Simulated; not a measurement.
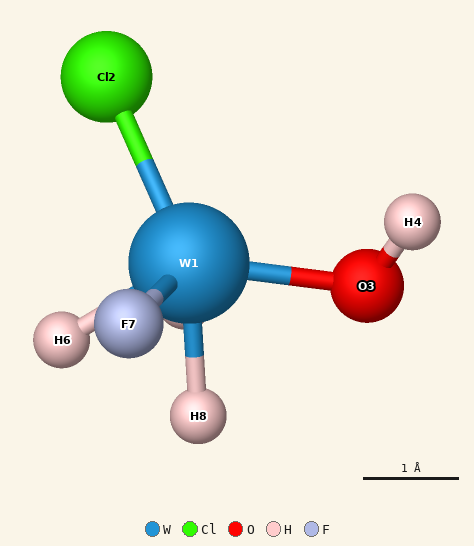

Fig. 1: The structure as given in the input (ball-and-stick view, seen at a tilt; atoms are numbered from 1 in the order of the input). Sticks mark near contacts.

Molecular dynamics, with input and output: WH4ClOF (part 1 of 2)

The run: molecular dynamics of WH4ClOF. Method and program: RKS PBE/def2-SVP.

It belongs to a series of runs on one base structure; here: dynamics from the start. Figures and captions count atoms from 1; the log counts them from 0 in places.

### Input
```yaml
crystal:
  periodic: [false, false, false]
  atoms:
    - { symbol: W, position_ang: [0.184534, -0.378011, 0.275015] }
    - { symbol: Cl, position_ang: [-0.199258, 0.339871, 2.427388] }
    - { symbol: O, position_ang: [1.940602, -0.013168, -0.410419] }
    - { symbol: H, position_ang: [2.589912, -0.545837, 0.107181] }
    - { symbol: H, position_ang: [-0.008815, 1.266531, -0.046009] }
    - { symbol: H, position_ang: [-1.340395, 0.175069, -0.159165] }
    - { symbol: F, position_ang: [-0.534486, -2.051659, -0.246963] }
    - { symbol: H, position_ang: [-0.134994, 0.125304, -1.296729] }
basis:
  gaussian: { orbitals: def2-SVP }
hamiltonian:
  xc: pbe
md:
  timestep: 0.5
  n_steps: 150
  ensemble: nve
  temperature: 300.0
  initial_velocities: maxwell_boltzmann
  seed: 767192
```

Run on 1 thread of Arm Neoverse V2, 24 GiB of memory available, shared host.

Command:
```bash
dft run input.yaml --threads 1 --pin off --max-ram 2048MiB --backend cpu --events-out ev --progress --plain --runs-dir out
```

### Log
```
Engine: dft, aarch64-unknown-linux-gnu
Functional definition: PBE
  parameter kappa = 0.804
  parameter beta = 0.06672455060314922
  exchange = pbe_x(kappa = kappa, mu = beta*pi^2/3)
  correlation = pbe_c(beta = beta)
1025 factors; their error is unknown
mean field evaluation 1: about -19154.7252 eV, gradient 6.6e1 eV
mean field evaluation 2: about -18999.7281 eV, gradient 2.5e2 eV
mean field evaluation 4: about -19160.8704 eV, gradient 3.3e1 eV
mean field evaluation 8: about -19162.9612 eV, gradient 5.1e-1 eV
mean field evaluation 16: about -19162.9032 eV, gradient 7.4e-4 eV
mean field -19162.90319202 eV, -704.2237032242 hartree, gradient 2.7e-5 eV, S^2 0.000000; 0 other end points of the search recorded, 0 dependent functions left out
the calculation of the forces begins
reference -19162.90325860 eV, -704.2237056713 hartree; 26, 26 occupied and 72, 72 virtual orbitals, 1025 factors
md step     0: t =     0.00 fs  T =   300.0 K  F+E_penalty+E_count = -19162.90319202 eV  E_kin = 0.232668 eV  conserved = -19162.67052402 eV  (31 SCF iters)
these checks for a lower state are left out or cut short: starts, cluster_reference, orbital_swaps, neighbouring_geometries, increment
1025 factors; their error is unknown
mean field -19162.89406158 eV, -704.2233676869 hartree, gradient 2.6e-5 eV, S^2 0.000000; 0 other end points of the search recorded, 0 dependent functions left out
the calculation of the forces begins
reference -19162.89412823 eV, -704.2233701363 hartree; 26, 26 occupied and 72, 72 virtual orbitals, 1025 factors
md step     1: t =     0.50 fs  T =   288.3 K  F+E_penalty+E_count = -19162.89406158 eV  E_kin = 0.223620 eV  conserved = -19162.67044191 eV  (33 SCF iters)
[... from here on the SCF iterations and repeated set-up lines of each step are left out, up to the last step ...]
md step     2: t =     1.00 fs  T =   257.8 K  F+E_penalty+E_count = -19162.86977757 eV  E_kin = 0.199921 eV  conserved = -19162.66985624 eV  (33 SCF iters)
md step     3: t =     1.50 fs  T =   220.4 K  F+E_penalty+E_count = -19162.83991980 eV  E_kin = 0.170916 eV  conserved = -19162.66900341 eV  (33 SCF iters)
md step     4: t =     2.00 fs  T =   192.5 K  F+E_penalty+E_count = -19162.81772545 eV  E_kin = 0.149309 eV  conserved = -19162.66841607 eV  (33 SCF iters)
md step     5: t =     2.50 fs  T =   185.2 K  F+E_penalty+E_count = -19162.81214015 eV  E_kin = 0.143633 eV  conserved = -19162.66850684 eV  (33 SCF iters)
md step     6: t =     3.00 fs  T =   196.9 K  F+E_penalty+E_count = -19162.82184140 eV  E_kin = 0.152679 eV  conserved = -19162.66916225 eV  (33 SCF iters)
md step     7: t =     3.50 fs  T =   215.3 K  F+E_penalty+E_count = -19162.83685027 eV  E_kin = 0.166979 eV  conserved = -19162.66987171 eV  (33 SCF iters)
md step     8: t =     4.00 fs  T =   226.6 K  F+E_penalty+E_count = -19162.84597407 eV  E_kin = 0.175762 eV  conserved = -19162.67021254 eV  (33 SCF iters)
md step     9: t =     4.50 fs  T =   223.3 K  F+E_penalty+E_count = -19162.84328109 eV  E_kin = 0.173171 eV  conserved = -19162.67010961 eV  (33 SCF iters)
md step    10: t =     5.00 fs  T =   206.2 K  F+E_penalty+E_count = -19162.82962068 eV  E_kin = 0.159888 eV  conserved = -19162.66973270 eV  (33 SCF iters)
md step    11: t =     5.50 fs  T =   181.8 K  F+E_penalty+E_count = -19162.81032907 eV  E_kin = 0.141034 eV  conserved = -19162.66929489 eV  (32 SCF iters)
md step    12: t =     6.00 fs  T =   158.7 K  F+E_penalty+E_count = -19162.79200444 eV  E_kin = 0.123061 eV  conserved = -19162.66894383 eV  (34 SCF iters)
md step    13: t =     6.50 fs  T =   143.6 K  F+E_penalty+E_count = -19162.78010095 eV  E_kin = 0.111349 eV  conserved = -19162.66875155 eV  (33 SCF iters)
md step    14: t =     7.00 fs  T =   140.4 K  F+E_penalty+E_count = -19162.77765143 eV  E_kin = 0.108909 eV  conserved = -19162.66874230 eV  (33 SCF iters)
md step    15: t =     7.50 fs  T =   149.4 K  F+E_penalty+E_count = -19162.78478657 eV  E_kin = 0.115870 eV  conserved = -19162.66891611 eV  (33 SCF iters)
md step    16: t =     8.00 fs  T =   166.9 K  F+E_penalty+E_count = -19162.79872139 eV  E_kin = 0.129469 eV  conserved = -19162.66925265 eV  (34 SCF iters)
md step    17: t =     8.50 fs  T =   186.3 K  F+E_penalty+E_count = -19162.81415337 eV  E_kin = 0.144460 eV  conserved = -19162.66969376 eV  (34 SCF iters)
md step    18: t =     9.00 fs  T =   198.8 K  F+E_penalty+E_count = -19162.82431794 eV  E_kin = 0.154203 eV  conserved = -19162.67011469 eV  (31 SCF iters)
md step    19: t =     9.50 fs  T =   197.0 K  F+E_penalty+E_count = -19162.82306852 eV  E_kin = 0.152751 eV  conserved = -19162.67031702 eV  (35 SCF iters)
md step    20: t =    10.00 fs  T =   177.8 K  F+E_penalty+E_count = -19162.80796075 eV  E_kin = 0.137863 eV  conserved = -19162.67009779 eV  (35 SCF iters)
md step    21: t =    10.50 fs  T =   146.6 K  F+E_penalty+E_count = -19162.78314106 eV  E_kin = 0.113712 eV  conserved = -19162.66942860 eV  (35 SCF iters)
md step    22: t =    11.00 fs  T =   117.0 K  F+E_penalty+E_count = -19162.75938658 eV  E_kin = 0.090763 eV  conserved = -19162.66862358 eV  (35 SCF iters)
md step    23: t =    11.50 fs  T =   104.3 K  F+E_penalty+E_count = -19162.74911745 eV  E_kin = 0.080895 eV  conserved = -19162.66822195 eV  (34 SCF iters)
md step    24: t =    12.00 fs  T =   115.9 K  F+E_penalty+E_count = -19162.75842041 eV  E_kin = 0.089889 eV  conserved = -19162.66853127 eV  (35 SCF iters)
md step    25: t =    12.50 fs  T =   146.1 K  F+E_penalty+E_count = -19162.78261518 eV  E_kin = 0.113302 eV  conserved = -19162.66931354 eV  (35 SCF iters)
md step    26: t =    13.00 fs  T =   180.1 K  F+E_penalty+E_count = -19162.80968453 eV  E_kin = 0.139654 eV  conserved = -19162.67003059 eV  (35 SCF iters)
md step    27: t =    13.50 fs  T =   203.6 K  F+E_penalty+E_count = -19162.82819293 eV  E_kin = 0.157873 eV  conserved = -19162.67032023 eV  (35 SCF iters)
md step    28: t =    14.00 fs  T =   209.9 K  F+E_penalty+E_count = -19162.83294260 eV  E_kin = 0.162772 eV  conserved = -19162.67017107 eV  (35 SCF iters)
md step    29: t =    14.50 fs  T =   200.8 K  F+E_penalty+E_count = -19162.82553711 eV  E_kin = 0.155760 eV  conserved = -19162.66977688 eV  (35 SCF iters)
md step    30: t =    15.00 fs  T =   183.5 K  F+E_penalty+E_count = -19162.81166974 eV  E_kin = 0.142324 eV  conserved = -19162.66934556 eV  (35 SCF iters)
md step    31: t =    15.50 fs  T =   166.2 K  F+E_penalty+E_count = -19162.79792498 eV  E_kin = 0.128912 eV  conserved = -19162.66901328 eV  (35 SCF iters)
md step    32: t =    16.00 fs  T =   155.6 K  F+E_penalty+E_count = -19162.78953062 eV  E_kin = 0.120686 eV  conserved = -19162.66884458 eV  (34 SCF iters)
md step    33: t =    16.50 fs  T =   155.2 K  F+E_penalty+E_count = -19162.78920303 eV  E_kin = 0.120343 eV  conserved = -19162.66885981 eV  (34 SCF iters)
md step    34: t =    17.00 fs  T =   164.6 K  F+E_penalty+E_count = -19162.79673705 eV  E_kin = 0.127681 eV  conserved = -19162.66905581 eV  (34 SCF iters)
md step    35: t =    17.50 fs  T =   180.1 K  F+E_penalty+E_count = -19162.80905563 eV  E_kin = 0.139650 eV  conserved = -19162.66940566 eV  (33 SCF iters)
md step    36: t =    18.00 fs  T =   194.5 K  F+E_penalty+E_count = -19162.82072258 eV  E_kin = 0.150885 eV  conserved = -19162.66983781 eV  (32 SCF iters)
md step    37: t =    18.50 fs  T =   199.9 K  F+E_penalty+E_count = -19162.82520758 eV  E_kin = 0.154999 eV  conserved = -19162.67020831 eV  (33 SCF iters)
md step    38: t =    19.00 fs  T =   189.5 K  F+E_penalty+E_count = -19162.81724427 eV  E_kin = 0.146939 eV  conserved = -19162.67030490 eV  (34 SCF iters)
md step    39: t =    19.50 fs  T =   162.6 K  F+E_penalty+E_count = -19162.79606564 eV  E_kin = 0.126120 eV  conserved = -19162.66994566 eV  (34 SCF iters)
md step    40: t =    20.00 fs  T =   127.3 K  F+E_penalty+E_count = -19162.76790259 eV  E_kin = 0.098722 eV  conserved = -19162.66918066 eV  (35 SCF iters)
md step    41: t =    20.50 fs  T =    98.5 K  F+E_penalty+E_count = -19162.74482824 eV  E_kin = 0.076406 eV  conserved = -19162.66842208 eV  (35 SCF iters)
md step    42: t =    21.00 fs  T =    90.5 K  F+E_penalty+E_count = -19162.73840498 eV  E_kin = 0.070188 eV  conserved = -19162.66821698 eV  (35 SCF iters)
md step    43: t =    21.50 fs  T =   107.0 K  F+E_penalty+E_count = -19162.75169781 eV  E_kin = 0.082955 eV  conserved = -19162.66874255 eV  (34 SCF iters)
md step    44: t =    22.00 fs  T =   138.1 K  F+E_penalty+E_count = -19162.77674840 eV  E_kin = 0.107134 eV  conserved = -19162.66961396 eV  (35 SCF iters)
md step    45: t =    22.50 fs  T =   167.4 K  F+E_penalty+E_count = -19162.80013065 eV  E_kin = 0.129861 eV  conserved = -19162.67026919 eV  (35 SCF iters)
md step    46: t =    23.00 fs  T =   181.6 K  F+E_penalty+E_count = -19162.81128465 eV  E_kin = 0.140859 eV  conserved = -19162.67042569 eV  (34 SCF iters)
md step    47: t =    23.50 fs  T =   176.5 K  F+E_penalty+E_count = -19162.80706159 eV  E_kin = 0.136910 eV  conserved = -19162.67015189 eV  (34 SCF iters)
md step    48: t =    24.00 fs  T =   156.5 K  F+E_penalty+E_count = -19162.79106780 eV  E_kin = 0.121395 eV  conserved = -19162.66967317 eV  (34 SCF iters)
md step    49: t =    24.50 fs  T =   130.5 K  F+E_penalty+E_count = -19162.77040070 eV  E_kin = 0.101206 eV  conserved = -19162.66919463 eV  (35 SCF iters)
md step    50: t =    25.00 fs  T =   107.8 K  F+E_penalty+E_count = -19162.75243527 eV  E_kin = 0.083594 eV  conserved = -19162.66884160 eV  (34 SCF iters)
md step    51: t =    25.50 fs  T =    95.5 K  F+E_penalty+E_count = -19162.74272377 eV  E_kin = 0.074051 eV  conserved = -19162.66867273 eV  (35 SCF iters)
md step    52: t =    26.00 fs  T =    97.0 K  F+E_penalty+E_count = -19162.74394110 eV  E_kin = 0.075233 eV  conserved = -19162.66870785 eV  (35 SCF iters)
md step    53: t =    26.50 fs  T =   111.6 K  F+E_penalty+E_count = -19162.75550654 eV  E_kin = 0.086564 eV  conserved = -19162.66894302 eV  (35 SCF iters)
md step    54: t =    27.00 fs  T =   134.5 K  F+E_penalty+E_count = -19162.77367684 eV  E_kin = 0.104335 eV  conserved = -19162.66934227 eV  (35 SCF iters)
md step    55: t =    27.50 fs  T =   157.8 K  F+E_penalty+E_count = -19162.79222337 eV  E_kin = 0.122412 eV  conserved = -19162.66981179 eV  (32 SCF iters)
md step    56: t =    28.00 fs  T =   172.6 K  F+E_penalty+E_count = -19162.80404491 eV  E_kin = 0.133868 eV  conserved = -19162.67017698 eV  (35 SCF iters)
md step    57: t =    28.50 fs  T =   172.5 K  F+E_penalty+E_count = -19162.80396093 eV  E_kin = 0.133750 eV  conserved = -19162.67021107 eV  (35 SCF iters)
md step    58: t =    29.00 fs  T =   157.7 K  F+E_penalty+E_count = -19162.79209169 eV  E_kin = 0.122319 eV  conserved = -19162.66977273 eV  (35 SCF iters)
md step    59: t =    29.50 fs  T =   137.5 K  F+E_penalty+E_count = -19162.77568199 eV  E_kin = 0.106668 eV  conserved = -19162.66901352 eV  (35 SCF iters)
md step    60: t =    30.00 fs  T =   126.4 K  F+E_penalty+E_count = -19162.76647590 eV  E_kin = 0.098056 eV  conserved = -19162.66841986 eV  (34 SCF iters)
md step    61: t =    30.50 fs  T =   135.3 K  F+E_penalty+E_count = -19162.77340947 eV  E_kin = 0.104944 eV  conserved = -19162.66846554 eV  (34 SCF iters)
md step    62: t =    31.00 fs  T =   163.3 K  F+E_penalty+E_count = -19162.79576514 eV  E_kin = 0.126620 eV  conserved = -19162.66914541 eV  (35 SCF iters)
md step    63: t =    31.50 fs  T =   197.6 K  F+E_penalty+E_count = -19162.82325098 eV  E_kin = 0.153274 eV  conserved = -19162.66997743 eV  (35 SCF iters)
md step    64: t =    32.00 fs  T =   222.4 K  F+E_penalty+E_count = -19162.84298064 eV  E_kin = 0.172512 eV  conserved = -19162.67046898 eV  (35 SCF iters)
md step    65: t =    32.50 fs  T =   227.5 K  F+E_penalty+E_count = -19162.84688065 eV  E_kin = 0.176417 eV  conserved = -19162.67046359 eV  (35 SCF iters)
md step    66: t =    33.00 fs  T =   211.8 K  F+E_penalty+E_count = -19162.83439812 eV  E_kin = 0.164301 eV  conserved = -19162.67009745 eV  (34 SCF iters)
md step    67: t =    33.50 fs  T =   182.0 K  F+E_penalty+E_count = -19162.81075492 eV  E_kin = 0.141161 eV  conserved = -19162.66959397 eV  (34 SCF iters)
md step    68: t =    34.00 fs  T =   147.6 K  F+E_penalty+E_count = -19162.78361604 eV  E_kin = 0.114488 eV  conserved = -19162.66912810 eV  (34 SCF iters)
md step    69: t =    34.50 fs  T =   118.0 K  F+E_penalty+E_count = -19162.76028383 eV  E_kin = 0.091484 eV  conserved = -19162.66879970 eV  (34 SCF iters)
md step    70: t =    35.00 fs  T =    99.7 K  F+E_penalty+E_count = -19162.74598823 eV  E_kin = 0.077333 eV  conserved = -19162.66865564 eV  (33 SCF iters)
md step    71: t =    35.50 fs  T =    95.8 K  F+E_penalty+E_count = -19162.74303326 eV  E_kin = 0.074318 eV  conserved = -19162.66871482 eV  (33 SCF iters)
md step    72: t =    36.00 fs  T =   105.1 K  F+E_penalty+E_count = -19162.75046449 eV  E_kin = 0.081490 eV  conserved = -19162.66897424 eV  (33 SCF iters)
md step    73: t =    36.50 fs  T =   122.2 K  F+E_penalty+E_count = -19162.76417292 eV  E_kin = 0.094779 eV  conserved = -19162.66939362 eV  (34 SCF iters)
md step    74: t =    37.00 fs  T =   139.0 K  F+E_penalty+E_count = -19162.77765464 eV  E_kin = 0.107788 eV  conserved = -19162.66986661 eV  (32 SCF iters)
md step    75: t =    37.50 fs  T =   146.5 K  F+E_penalty+E_count = -19162.78381170 eV  E_kin = 0.113607 eV  conserved = -19162.67020491 eV  (34 SCF iters)
md step    76: t =    38.00 fs  T =   138.9 K  F+E_penalty+E_count = -19162.77792323 eV  E_kin = 0.107738 eV  conserved = -19162.67018553 eV  (34 SCF iters)
md step    77: t =    38.50 fs  T =   117.6 K  F+E_penalty+E_count = -19162.76092240 eV  E_kin = 0.091217 eV  conserved = -19162.66970540 eV  (34 SCF iters)
md step    78: t =    39.00 fs  T =    92.4 K  F+E_penalty+E_count = -19162.74062789 eV  E_kin = 0.071657 eV  conserved = -19162.66897063 eV  (34 SCF iters)
md step    79: t =    39.50 fs  T =    77.2 K  F+E_penalty+E_count = -19162.72835536 eV  E_kin = 0.059883 eV  conserved = -19162.66847277 eV  (33 SCF iters)
md step    80: t =    40.00 fs  T =    81.2 K  F+E_penalty+E_count = -19162.73159153 eV  E_kin = 0.062987 eV  conserved = -19162.66860489 eV  (33 SCF iters)
md step    81: t =    40.50 fs  T =   101.9 K  F+E_penalty+E_count = -19162.74831271 eV  E_kin = 0.079043 eV  conserved = -19162.66926996 eV  (33 SCF iters)
md step    82: t =    41.00 fs  T =   126.9 K  F+E_penalty+E_count = -19162.76836855 eV  E_kin = 0.098386 eV  conserved = -19162.66998256 eV  (33 SCF iters)
md step    83: t =    41.50 fs  T =   142.1 K  F+E_penalty+E_count = -19162.78054675 eV  E_kin = 0.110222 eV  conserved = -19162.67032493 eV  (34 SCF iters)
md step    84: t =    42.00 fs  T =   140.2 K  F+E_penalty+E_count = -19162.77894206 eV  E_kin = 0.108732 eV  conserved = -19162.67021020 eV  (34 SCF iters)
md step    85: t =    42.50 fs  T =   122.3 K  F+E_penalty+E_count = -19162.76462361 eV  E_kin = 0.094825 eV  conserved = -19162.66979891 eV  (34 SCF iters)
md step    86: t =    43.00 fs  T =    95.6 K  F+E_penalty+E_count = -19162.74347850 eV  E_kin = 0.074173 eV  conserved = -19162.66930590 eV  (34 SCF iters)
md step    87: t =    43.50 fs  T =    69.7 K  F+E_penalty+E_count = -19162.72297140 eV  E_kin = 0.054082 eV  conserved = -19162.66888911 eV  (34 SCF iters)
md step    88: t =    44.00 fs  T =    52.8 K  F+E_penalty+E_count = -19162.70959496 eV  E_kin = 0.040962 eV  conserved = -19162.66863263 eV  (34 SCF iters)
md step    89: t =    44.50 fs  T =    50.1 K  F+E_penalty+E_count = -19162.70740976 eV  E_kin = 0.038839 eV  conserved = -19162.66857073 eV  (34 SCF iters)
md step    90: t =    45.00 fs  T =    62.8 K  F+E_penalty+E_count = -19162.71740155 eV  E_kin = 0.048691 eV  conserved = -19162.66871082 eV  (35 SCF iters)
md step    91: t =    45.50 fs  T =    88.1 K  F+E_penalty+E_count = -19162.73733934 eV  E_kin = 0.068300 eV  conserved = -19162.66903944 eV  (34 SCF iters)
md step    92: t =    46.00 fs  T =   119.3 K  F+E_penalty+E_count = -19162.76205075 eV  E_kin = 0.092543 eV  conserved = -19162.66950776 eV  (34 SCF iters)
md step    93: t =    46.50 fs  T =   147.4 K  F+E_penalty+E_count = -19162.78431978 eV  E_kin = 0.114316 eV  conserved = -19162.67000417 eV  (32 SCF iters)
md step    94: t =    47.00 fs  T =   163.0 K  F+E_penalty+E_count = -19162.79677247 eV  E_kin = 0.126433 eV  conserved = -19162.67033921 eV  (34 SCF iters)
md step    95: t =    47.50 fs  T =   160.6 K  F+E_penalty+E_count = -19162.79486160 eV  E_kin = 0.124567 eV  conserved = -19162.67029429 eV  (34 SCF iters)
md step    96: t =    48.00 fs  T =   142.2 K  F+E_penalty+E_count = -19162.78005623 eV  E_kin = 0.110277 eV  conserved = -19162.66977963 eV  (34 SCF iters)
md step    97: t =    48.50 fs  T =   118.4 K  F+E_penalty+E_count = -19162.76084213 eV  E_kin = 0.091820 eV  conserved = -19162.66902249 eV  (34 SCF iters)
md step    98: t =    49.00 fs  T =   103.7 K  F+E_penalty+E_count = -19162.74898757 eV  E_kin = 0.080456 eV  conserved = -19162.66853162 eV  (34 SCF iters)
md step    99: t =    49.50 fs  T =   107.4 K  F+E_penalty+E_count = -19162.75195901 eV  E_kin = 0.083266 eV  conserved = -19162.66869328 eV  (34 SCF iters)
md step   100: t =    50.00 fs  T =   126.3 K  F+E_penalty+E_count = -19162.76734308 eV  E_kin = 0.097962 eV  conserved = -19162.66938127 eV  (35 SCF iters)
md step   101: t =    50.50 fs  T =   147.7 K  F+E_penalty+E_count = -19162.78466999 eV  E_kin = 0.114585 eV  conserved = -19162.67008477 eV  (35 SCF iters)
md step   102: t =    51.00 fs  T =   157.9 K  F+E_penalty+E_count = -19162.79287576 eV  E_kin = 0.122492 eV  conserved = -19162.67038417 eV  (35 SCF iters)
md step   103: t =    51.50 fs  T =   150.2 K  F+E_penalty+E_count = -19162.78672599 eV  E_kin = 0.116517 eV  conserved = -19162.67020943 eV  (35 SCF iters)
md step   104: t =    52.00 fs  T =   127.0 K  F+E_penalty+E_count = -19162.76824349 eV  E_kin = 0.098502 eV  conserved = -19162.66974166 eV  (35 SCF iters)
md step   105: t =    52.50 fs  T =    96.7 K  F+E_penalty+E_count = -19162.74422684 eV  E_kin = 0.075014 eV  conserved = -19162.66921237 eV  (35 SCF iters)
md step   106: t =    53.00 fs  T =    69.6 K  F+E_penalty+E_count = -19162.72273729 eV  E_kin = 0.053948 eV  conserved = -19162.66878967 eV  (35 SCF iters)
md step   107: t =    53.50 fs  T =    53.9 K  F+E_penalty+E_count = -19162.71037861 eV  E_kin = 0.041818 eV  conserved = -19162.66856100 eV  (35 SCF iters)
md step   108: t =    54.00 fs  T =    54.4 K  F+E_penalty+E_count = -19162.71078009 eV  E_kin = 0.042223 eV  conserved = -19162.66855685 eV  (34 SCF iters)
md step   109: t =    54.50 fs  T =    71.2 K  F+E_penalty+E_count = -19162.72401433 eV  E_kin = 0.055241 eV  conserved = -19162.66877369 eV  (35 SCF iters)
md step   110: t =    55.00 fs  T =    99.9 K  F+E_penalty+E_count = -19162.74663149 eV  E_kin = 0.077451 eV  conserved = -19162.66918028 eV  (35 SCF iters)
md step   111: t =    55.50 fs  T =   132.2 K  F+E_penalty+E_count = -19162.77222311 eV  E_kin = 0.102520 eV  conserved = -19162.66970296 eV  (35 SCF iters)
md step   112: t =    56.00 fs  T =   158.0 K  F+E_penalty+E_count = -19162.79271633 eV  E_kin = 0.122517 eV  conserved = -19162.67019974 eV  (32 SCF iters)
md step   113: t =    56.50 fs  T =   168.0 K  F+E_penalty+E_count = -19162.80072472 eV  E_kin = 0.130269 eV  conserved = -19162.67045525 eV  (35 SCF iters)
md step   114: t =    57.00 fs  T =   158.1 K  F+E_penalty+E_count = -19162.79289334 eV  E_kin = 0.122638 eV  conserved = -19162.67025526 eV  (35 SCF iters)
```

The PBE/def2-SVP dynamics run behind this (8 atoms in its input) took 9.6 min on one thread of Arm Neoverse V2. The machine was shared with other jobs. The program was a development build.
